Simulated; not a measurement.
# WS2: how the settings move a single-point run

Aim: see which settings change the result for WS2, by how much, and at what cost. The cell is built on a prototype (CdI2 type) and needn't be the phase found in nature.

Method: reference: DFT, PBE, plane waves, PAW.

2 further runs of the same task are left out: 2 that didn't finish. Runs told in other sessions of the task aren't counted.

## Step 1: The structure to begin with

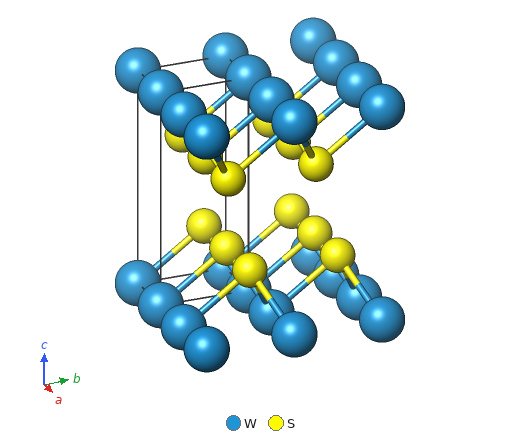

Start, viewed slightly off an axis; tungsten blue, sulfur yellow. 3×2×1 cells are drawn. Atoms on the faces are drawn again on the opposite ones.

Coordinates:

```cif
data_structure
_symmetry_space_group_name_H-M 'P 1'
_symmetry_Int_Tables_number 1
_cell_length_a 3.2288
_cell_length_b 3.2288
_cell_length_c 5.9936
_cell_angle_alpha 90.000
_cell_angle_beta 90.000
_cell_angle_gamma 120.000
_cell_volume 54.11
loop_
_atom_site_label
_atom_site_type_symbol
_atom_site_fract_x
_atom_site_fract_y
_atom_site_fract_z
_atom_site_occupancy
W1 W 0.00000 0.00000 0.00000 1
S1 S 0.33333 0.66667 0.25668 1
S2 S 0.66667 0.33333 0.74332 1
```

## Step 2: The reference run

Contents of input.yaml:

```yaml
crystal:
  lattice:
    - [3.2287644061, 0.0, 0.0]
    - [-1.6143822031, 2.7961919985, 0.0]
    - [0.0, 0.0, 5.9936451124]
  atoms:
    - { symbol: W, position: [0.0, 0.0, 0.0] }
    - { symbol: S, position: [0.3333333333, 0.6666666667, 0.2566832689] }
    - { symbol: S, position: [0.6666666667, 0.3333333333, 0.7433167311] }
kpoints:
  mp_grid: { grid: [6, 6, 4] }
hamiltonian:
  xc: pbe
scf:
  occupations: { method: fermi_dirac, width: 0.02 }
  n_extra_bands: 4
output:
  forces: true
  stress: true
  eigenvalues: true
  write_density: true
  write_potential: true
  elf: true
  volumetric_format: npy
```

Launch:

```
$ dft run input.yaml --threads 4 --pin off --max-ram 3686MiB --backend cpu --events-out ev --progress --plain --runs-dir out
```

The program printed, cut to the lines that bear on the results:

```text
Warning: RAYON_NUM_THREADS=4 ignored (pool sized by the plan → 4); use --threads N
scf.n_extra_bands = 4 over 13 filled bands (N_el = 26.0): the run solves 17 bands
[...]
Pseudopotentials: kind: paw
Pseudopotential: W, paw, valence charge 14, recommended cutoff 420 eV (normal), W.paw
Pseudopotential: S, paw, valence charge 6, recommended cutoff 420 eV (normal), S.paw
Functional definition: PBE
[...]
Crystal: 3 atoms, lattice volume = 54.112 Å³
Basis set: ecut = 420 eV, 1077 PW (Γ), exchange–correlation on 48×48×90 points (8 copies of the dense FFT grid, shifted against one another)
Bands: 17, of which v1, the nominal top of the filled ones, is band 13 counted from 1 (12 counted from 0)
Symmetry: 12 space group operations
Space group: P-3m1 (ITA 164), of the structure as read, at distance tolerance 3.8e-5 Å
k-points: 24 of 144
[...]
SCF iter   1: F=—  HF=-12190.541229 eV  |F-HF|=—  |Δ(HF+E_count)|=         —  Δρ=4.35e-3  dr2=1.27e-2  ethr=1.77e-3  ⟨swp⟩=6.0  Hψ=2381  notcnv=0
[...]
SCF iter   6: F=-12190.539064 eV  HF=-12190.539064 eV  |F-HF|=9.70e-9  |Δ(HF+E_count)|=   1.24e-8  Δρ=6.44e-6  dr2=1.54e-8  ethr=3.85e-10  ⟨swp⟩=7.9  Hψ=2885  notcnv=0
[...]
SCF converged after 6 iterations
Free energy (F): -12190.539064 eV
[...]
E sigma→0 (E₀):  -12190.538687 eV
Entropy (-TS):   -0.000755 eV (-0.252 meV/atom)
Fermi energy:    11.658114 eV
[...]
--- Forces (eV/Å), atoms counted from 1 ---
  atom   1  W      0.00000000     0.00000000     0.00000000
  atom   2  S     -0.00000000     0.00000000     0.26523427
  atom   3  S      0.00000000     0.00000000    -0.26523427
[...]
--- Stress (GPa, compression-positive) ---
        2.028439       0.000000       0.000000
        0.000000       2.028439      -0.000000
        0.000000       0.000000       5.228615
  P = ⅓ Tr σ = 3.0952 GPa (30.952 kbar)
--- Band table (eV; the first three rows and the last of 24) ---
  k-point 0: bands = ["-63.1967", "-27.4003", "-27.4003", "-27.3579", "-3.9309", "-1.9615", "4.0451", "7.2945", "7.2945", "9.9153", "10.5728", "10.8337", "10.8337", "11.0765", "11.0765", "15.0143", "15.0143"]
[...]
```

Wall time 1 s (4 threads of Arm Neoverse N1, shared host); peak memory 0.33 GiB.

## Step 3: Changed: mixing.ndim 1

input.yaml, as its differences from that of step 2:

```diff
@@ -16,2 +16,4 @@
   n_extra_bands: 4
+  mixing: { ndim: 1 }
+  max_iter: 92
 output:
@@ -20,5 +22 @@
   eigenvalues: true
-  write_density: true
-  write_potential: true
-  elf: true
-  volumetric_format: npy
```

Launch:

```
$ dft run input.yaml --threads 4 --pin off --max-ram 3686MiB --backend cpu --events-out ev --progress --plain --runs-dir out
```

The program printed, cut to the lines that bear on the results:

```text
Warning: RAYON_NUM_THREADS=4 ignored (pool sized by the plan → 4); use --threads N
scf.n_extra_bands = 4 over 13 filled bands (N_el = 26.0): the run solves 17 bands
[...]
[... 4 set-up lines as earlier in the session ...]
[...]
Crystal: 3 atoms, lattice volume = 54.112 Å³
Basis set: ecut = 420 eV, 1077 PW (Γ), exchange–correlation on 48×48×90 points (8 copies of the dense FFT grid, shifted against one another)
Bands: 17, of which v1, the nominal top of the filled ones, is band 13 counted from 1 (12 counted from 0)
[... 2 set-up lines as earlier in the session ...]
k-points: 24 of 144
[...]
SCF iter  48: F=-12190.539064 eV  HF=-12190.539064 eV  |F-HF|=2.36e-9  |Δ(HF+E_count)|=  9.09e-12  Δρ=2.58e-6  dr2=3.75e-9  ethr=1.44e-11  ⟨swp⟩=2.0  Hψ=1699  notcnv=0
[...]
SCF converged after 48 iterations
Free energy (F): -12190.539064 eV
[...]
E sigma→0 (E₀):  -12190.538687 eV
Entropy (-TS):   -0.000755 eV (-0.252 meV/atom)
Fermi energy:    11.658067 eV
[...]
--- Forces (eV/Å), atoms counted from 1 ---
  atom   1  W      0.00000000    -0.00000000     0.00000000
  atom   2  S     -0.00000000     0.00000000     0.26519399
  atom   3  S      0.00000000    -0.00000000    -0.26519399
[...]
--- Stress (GPa, compression-positive) ---
        2.028061       0.000000       0.000000
        0.000000       2.028061      -0.000000
        0.000000      -0.000000       5.228461
  P = ⅓ Tr σ = 3.0949 GPa (30.949 kbar)
--- Band table (eV; the first three rows and the last of 24) ---
  k-point 0: bands = ["-63.1968", "-27.4004", "-27.4004", "-27.3580", "-3.9309", "-1.9615", "4.0451", "7.2945", "7.2945", "9.9153", "10.5728", "10.8336", "10.8336", "11.0764", "11.0764", "15.0143", "15.0143"]
[...]
```

It took 8 s on 4 threads of Arm Neoverse N1, shared host; peak memory 0.35 GiB.

The changed mixing doesn't alter the result here (within 0.5 meV/atom).

## Step 4: Variant: mp_grid.grid [2, 2, 2]

input.yaml, as its differences from that of step 2:

```diff
@@ -10,3 +10,3 @@
 kpoints:
-  mp_grid: { grid: [6, 6, 4] }
+  mp_grid: { grid: [2, 2, 2] }
 hamiltonian:
@@ -20,5 +20 @@
   eigenvalues: true
-  write_density: true
-  write_potential: true
-  elf: true
-  volumetric_format: npy
```

Launch:

```
$ dft run input.yaml --threads 4 --pin off --max-ram 3686MiB --backend cpu --events-out ev --progress --plain --runs-dir out
```

The program printed, cut to the lines that bear on the results:

```text
Warning: RAYON_NUM_THREADS=4 ignored (pool sized by the plan → 4); use --threads N
scf.n_extra_bands = 4 over 13 filled bands (N_el = 26.0): the run solves 17 bands
[...]
[... 4 set-up lines as earlier in the session ...]
[...]
Crystal: 3 atoms, lattice volume = 54.112 Å³
Basis set: ecut = 420 eV, 1077 PW (Γ), exchange–correlation on 48×48×90 points (8 copies of the dense FFT grid, shifted against one another)
Bands: 17, of which v1, the nominal top of the filled ones, is band 13 counted from 1 (12 counted from 0)
[... 2 set-up lines as earlier in the session ...]
k-points: 4 of 8
[...]
SCF iter   1: F=—  HF=-12189.609369 eV  |F-HF|=—  |Δ(HF+E_count)|=         —  Δρ=1.43e-2  dr2=9.45e-2  ethr=1.77e-3  ⟨swp⟩=6.0  Hψ=384  notcnv=0
[...]
SCF iter   7: F=-12189.595312 eV  HF=-12189.595312 eV  |F-HF|=1.64e-8  |Δ(HF+E_count)|=   1.29e-7  Δρ=6.53e-6  dr2=3.50e-8  ethr=3.85e-10  ⟨swp⟩=4.0  Hψ=259  notcnv=0
[...]
SCF converged after 7 iterations
Free energy (F): -12189.595312 eV
[...]
E sigma→0 (E₀):  -12189.588889 eV
Entropy (-TS):   -0.012846 eV (-4.282 meV/atom)
Fermi energy:    10.953169 eV
[...]
--- Forces (eV/Å), atoms counted from 1 ---
  atom   1  W      0.00000000     0.00000000     0.00000000
  atom   2  S     -0.00000000     0.00000000     0.37449432
  atom   3  S      0.00000000    -0.00000000    -0.37449432
[...]
--- Stress (GPa, compression-positive) ---
        1.767849       0.000000       0.000000
        0.000000       1.767849      -0.000000
        0.000000      -0.000000       8.327476
  P = ⅓ Tr σ = 3.9544 GPa (39.544 kbar)
--- Band table (eV) ---
  k-point 0: bands = ["-63.0064", "-27.2538", "-27.2538", "-27.1375", "-3.9159", "-1.9504", "4.0781", "7.3436", "7.3436", "9.9637", "10.6610", "10.9180", "10.9180", "11.0684", "11.0684", "15.0440", "15.0440"]
[...]
```

It took 0.49 s on 4 threads of Arm Neoverse N1, shared host; peak memory 0.29 GiB.

Changing the k-point mesh moves the energy by +314.6 meV/atom, and the pressure goes from 3.1 to 4.0 GPa and the largest force goes from 0.27 to 0.37 eV/Å. The energy is not variational in the mesh, so the sign tells nothing.

## Step 5: Changing settings: occupations.method gaussian, occupations.width 0.05

input.yaml, as its differences from that of step 2:

```diff
@@ -14,3 +14,3 @@
 scf:
-  occupations: { method: fermi_dirac, width: 0.02 }
+  occupations: { method: gaussian, width: 0.05 }
   n_extra_bands: 4
@@ -20,5 +20 @@
   eigenvalues: true
-  write_density: true
-  write_potential: true
-  elf: true
-  volumetric_format: npy
```

Launch:

```
$ dft run input.yaml --threads 4 --pin off --max-ram 3686MiB --backend cpu --events-out ev --progress --plain --runs-dir out
```

The program printed, cut to the lines that bear on the results:

```text
Warning: RAYON_NUM_THREADS=4 ignored (pool sized by the plan → 4); use --threads N
scf.n_extra_bands = 4 over 13 filled bands (N_el = 26.0): the run solves 17 bands
[...]
[... 4 set-up lines as earlier in the session ...]
[...]
Crystal: 3 atoms, lattice volume = 54.112 Å³
Basis set: ecut = 420 eV, 1077 PW (Γ), exchange–correlation on 48×48×90 points (8 copies of the dense FFT grid, shifted against one another)
Bands: 17, of which v1, the nominal top of the filled ones, is band 13 counted from 1 (12 counted from 0)
[... 2 set-up lines as earlier in the session ...]
k-points: 24 of 144
[...]
SCF iter   6: F=-12190.539049 eV  HF=-12190.539049 eV  |F-HF|=1.02e-8  |Δ(HF+E_count)|=   9.68e-8  Δρ=6.68e-6  dr2=1.71e-8  ethr=3.85e-10  ⟨swp⟩=4.9  Hψ=1978  notcnv=0
[...]
SCF converged after 6 iterations
Free energy (F): -12190.539049 eV
[...]
E sigma→0 (E₀):  -12190.538681 eV
Entropy (-TS):   -0.000736 eV (-0.245 meV/atom)
Fermi energy:    11.656144 eV
[...]
--- Forces (eV/Å), atoms counted from 1 ---
  atom   1  W      0.00000000     0.00000000     0.00000000
  atom   2  S     -0.00000000    -0.00000000     0.26522781
  atom   3  S      0.00000000     0.00000000    -0.26522781
[...]
--- Stress (GPa, compression-positive) ---
        2.028472       0.000000       0.000000
        0.000000       2.028472      -0.000000
        0.000000      -0.000000       5.228522
  P = ⅓ Tr σ = 3.0952 GPa (30.952 kbar)
--- Band table (eV; the first three rows and the last of 24) ---
  k-point 0: bands = ["-63.1967", "-27.4003", "-27.4003", "-27.3579", "-3.9309", "-1.9615", "4.0451", "7.2945", "7.2945", "9.9153", "10.5728", "10.8337", "10.8337", "11.0765", "11.0765", "15.0143", "15.0143"]
[...]
```

Run time: 0.82 s. Hardware: 4 threads of Arm Neoverse N1, shared host; peak memory 0.33 GiB.

Changing the smearing leaves the energy as it was (0.0 meV/atom).

## Step 6: Variant: mixing.ndim 2

input.yaml, as its differences from that of step 2:

```diff
@@ -16,2 +16,4 @@
   n_extra_bands: 4
+  mixing: { ndim: 2 }
+  max_iter: 73
 output:
@@ -20,5 +22 @@
   eigenvalues: true
-  write_density: true
-  write_potential: true
-  elf: true
-  volumetric_format: npy
```

Launch:

```
$ dft run input.yaml --threads 4 --pin off --max-ram 3686MiB --backend cpu --events-out ev --progress --plain --runs-dir out
```

The program printed, cut to the lines that bear on the results:

```text
Warning: RAYON_NUM_THREADS=4 ignored (pool sized by the plan → 4); use --threads N
scf.n_extra_bands = 4 over 13 filled bands (N_el = 26.0): the run solves 17 bands
[...]
[... 4 set-up lines as earlier in the session ...]
[...]
Crystal: 3 atoms, lattice volume = 54.112 Å³
Basis set: ecut = 420 eV, 1077 PW (Γ), exchange–correlation on 48×48×90 points (8 copies of the dense FFT grid, shifted against one another)
Bands: 17, of which v1, the nominal top of the filled ones, is band 13 counted from 1 (12 counted from 0)
[... 2 set-up lines as earlier in the session ...]
k-points: 24 of 144
[...]
SCF iter   6: F=-12190.539064 eV  HF=-12190.539064 eV  |F-HF|=6.98e-8  |Δ(HF+E_count)|=   3.57e-7  Δρ=1.48e-5  dr2=6.87e-8  ethr=3.85e-10  ⟨swp⟩=6.2  Hψ=1965  notcnv=0
[...]
SCF converged after 6 iterations
Free energy (F): -12190.539064 eV
[...]
E sigma→0 (E₀):  -12190.538687 eV
Entropy (-TS):   -0.000755 eV (-0.252 meV/atom)
Fermi energy:    11.658099 eV
[...]
--- Forces (eV/Å), atoms counted from 1 ---
  atom   1  W     -0.00000000    -0.00000000     0.00000000
  atom   2  S     -0.00000000     0.00000000     0.26523765
  atom   3  S      0.00000000    -0.00000000    -0.26523765
[...]
--- Stress (GPa, compression-positive) ---
        2.028382       0.000000       0.000000
        0.000000       2.028382      -0.000000
        0.000000      -0.000000       5.228488
  P = ⅓ Tr σ = 3.0951 GPa (30.951 kbar)
--- Band table (eV; the first three rows and the last of 24) ---
  k-point 0: bands = ["-63.1969", "-27.4004", "-27.4004", "-27.3580", "-3.9308", "-1.9615", "4.0451", "7.2945", "7.2945", "9.9153", "10.5728", "10.8337", "10.8337", "11.0765", "11.0765", "15.0143", "15.0143"]
[...]
```

It took 0.81 s on 4 threads of Arm Neoverse N1, shared host; peak memory 0.32 GiB.

Energy and cycle count are those of the reference, so the change (mixing) left the result and the number of cycles as they were.

## Step 7: Variant: occupations.method cold, occupations.width 0.2

input.yaml, as its differences from that of step 2:

```diff
@@ -14,3 +14,3 @@
 scf:
-  occupations: { method: fermi_dirac, width: 0.02 }
+  occupations: { method: cold, width: 0.2 }
   n_extra_bands: 4
@@ -20,5 +20 @@
   eigenvalues: true
-  write_density: true
-  write_potential: true
-  elf: true
-  volumetric_format: npy
```

Launch:

```
$ dft run input.yaml --threads 4 --pin off --max-ram 3686MiB --backend cpu --events-out ev --progress --plain --runs-dir out
```

The program printed, cut to the lines that bear on the results:

```text
Warning: RAYON_NUM_THREADS=4 ignored (pool sized by the plan → 4); use --threads N
scf.n_extra_bands = 4 over 13 filled bands (N_el = 26.0): the run solves 17 bands
[...]
[... 4 set-up lines as earlier in the session ...]
[...]
Crystal: 3 atoms, lattice volume = 54.112 Å³
Basis set: ecut = 420 eV, 1077 PW (Γ), exchange–correlation on 48×48×90 points (8 copies of the dense FFT grid, shifted against one another)
Bands: 17, of which v1, the nominal top of the filled ones, is band 13 counted from 1 (12 counted from 0)
[... 2 set-up lines as earlier in the session ...]
k-points: 24 of 144
[...]
Stability not checked: this state was not tested for a lower state beside it, because cold or Methfessel-Paxton smearing, or corrected tetrahedra, fill the levels in a way that the test cannot read (fill_not_monotonic; see scf.lower_state_search)
Free energy (F): -12190.533904 eV
[...]
E sigma→0 (E₀):  -12190.536860 eV
Entropy (-TS):   0.008868 eV (2.956 meV/atom)
Fermi energy:    11.536646 eV
[...]
--- Forces (eV/Å), atoms counted from 1 ---
  atom   1  W      0.00000000    -0.00000000     0.00000000
  atom   2  S     -0.00000000     0.00000000     0.25218226
  atom   3  S      0.00000000     0.00000000    -0.25218226
[...]
--- Stress (GPa, compression-positive) ---
        2.077054      -0.000000       0.000000
        0.000000       2.077054      -0.000000
        0.000000      -0.000000       5.071916
  P = ⅓ Tr σ = 3.0753 GPa (30.753 kbar)
--- Band table (eV; the first three rows and the last of 24) ---
  k-point 0: bands = ["-63.1949", "-27.3983", "-27.3983", "-27.3564", "-3.9304", "-1.9614", "4.0456", "7.2958", "7.2958", "9.9153", "10.5733", "10.8353", "10.8353", "11.0765", "11.0765", "15.0145", "15.0145"]
[...]
```

Wall time 0.81 s (4 threads of Arm Neoverse N1, shared host); peak memory 0.33 GiB.

Changing the smearing moves the energy by +0.6 meV/atom (σ→0 values).

## Step 8: Changed: n_extra_bands 24

input.yaml, as its differences from that of step 2:

```diff
@@ -15,3 +15,3 @@
   occupations: { method: fermi_dirac, width: 0.02 }
-  n_extra_bands: 4
+  n_extra_bands: 24
 output:
@@ -20,5 +20 @@
   eigenvalues: true
-  write_density: true
-  write_potential: true
-  elf: true
-  volumetric_format: npy
```

Launch:

```
$ dft run input.yaml --threads 4 --pin off --max-ram 3686MiB --backend cpu --events-out ev --progress --plain --runs-dir out
```

The program printed, cut to the lines that bear on the results:

```text
Warning: RAYON_NUM_THREADS=4 ignored (pool sized by the plan → 4); use --threads N
scf.n_extra_bands = 24 over 13 filled bands (N_el = 26.0): the run solves 37 bands
[...]
[... 4 set-up lines as earlier in the session ...]
[...]
Crystal: 3 atoms, lattice volume = 54.112 Å³
Basis set: ecut = 420 eV, 1077 PW (Γ), exchange–correlation on 48×48×90 points (8 copies of the dense FFT grid, shifted against one another)
Bands: 37, of which v1, the nominal top of the filled ones, is band 13 counted from 1 (12 counted from 0)
[... 2 set-up lines as earlier in the session ...]
k-points: 24 of 144
[...]
SCF iter   1: F=—  HF=-12190.541208 eV  |F-HF|=—  |Δ(HF+E_count)|=         —  Δρ=4.44e-3  dr2=1.42e-2  ethr=1.77e-3  ⟨swp⟩=6.4  Hψ=4589  notcnv=0  defer=174
[...]
SCF iter   6: F=-12190.539064 eV  HF=-12190.539064 eV  |F-HF|=3.40e-8  |Δ(HF+E_count)|=   4.43e-8  Δρ=7.32e-6  dr2=5.77e-8  ethr=3.85e-10  ⟨swp⟩=9.6  Hψ=5498  notcnv=0
[...]
SCF converged after 6 iterations
Free energy (F): -12190.539064 eV
[...]
E sigma→0 (E₀):  -12190.538687 eV
Entropy (-TS):   -0.000755 eV (-0.252 meV/atom)
Fermi energy:    11.658121 eV
[...]
--- Forces (eV/Å), atoms counted from 1 ---
  atom   1  W      0.00000000    -0.00000000     0.00000000
  atom   2  S     -0.00000000     0.00000000     0.26525900
  atom   3  S      0.00000000    -0.00000000    -0.26525900
[...]
--- Stress (GPa, compression-positive) ---
        2.028890       0.000000       0.000000
        0.000000       2.028890      -0.000000
        0.000000      -0.000000       5.228765
  P = ⅓ Tr σ = 3.0955 GPa (30.955 kbar)
--- Band table (eV; the first three rows and the last of 24) ---
[...]
```

Run time: 1.1 s. Hardware: 4 threads of Arm Neoverse N1, shared host; peak memory 0.34 GiB.

Energy and cycle count are those of the reference, so the change (band count) left the result and the number of cycles as they were.

## Step 9: Side by side

| run | ending | energy change | pressure (GPa) | gap (eV) | force (eV/Å) | cycles | time |
| --- | --- | --- | --- | --- | --- | --- | --- |
| reference | converged | 0 | 3.1 | 0.00 | 0.27 | 6 | 1 s |
| 1: mixing.ndim 1 | converged | 0.0 meV/atom | 3.1 | 0.00 | 0.27 | 48 | 8 s |
| 2: mp_grid.grid [2, 2, 2] | converged | +314.6 meV/atom | 4.0 | 0.00 | 0.37 | 7 | 0.49 s |
| 3: occupations.method gaussian, occupations.width 0.05 | converged | 0.0 meV/atom (σ→0) | 3.1 | 0.00 | 0.27 | 6 | 0.82 s |
| 4: mixing.ndim 2 | converged | 0.0 meV/atom | 3.1 | 0.00 | 0.27 | 6 | 0.81 s |
| 5: occupations.method cold, occupations.width 0.2 | converged | +0.6 meV/atom (σ→0) | 3.1 | 0.00 | 0.25 | 6 | 0.81 s |
| 6: n_extra_bands 24 | converged | 0.0 meV/atom | 3.1 | 0.00 | 0.27 | 6 | 1.1 s |

Times don't compare one to one where runs were asked for different outputs or read a saved state (see the inputs); cycles may leave out searches for a lower state.

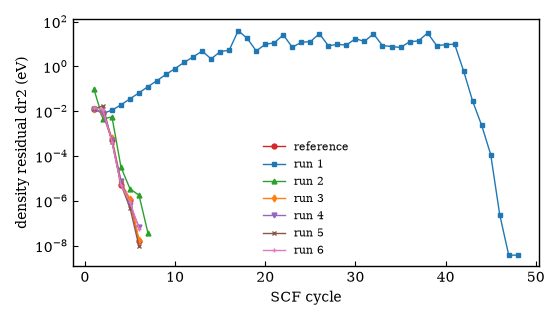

Residual by cycle in the longest SCF loop of each run; runs are numbered as in the table.

**Reading.** Of the variants the dearest is «mixing.ndim 1» (8 s), the cheapest «mp_grid.grid [2, 2, 2]» (0.49 s), on a shared host. The reference has no spin polarisation; with W present, a magnetic state may lie lower.
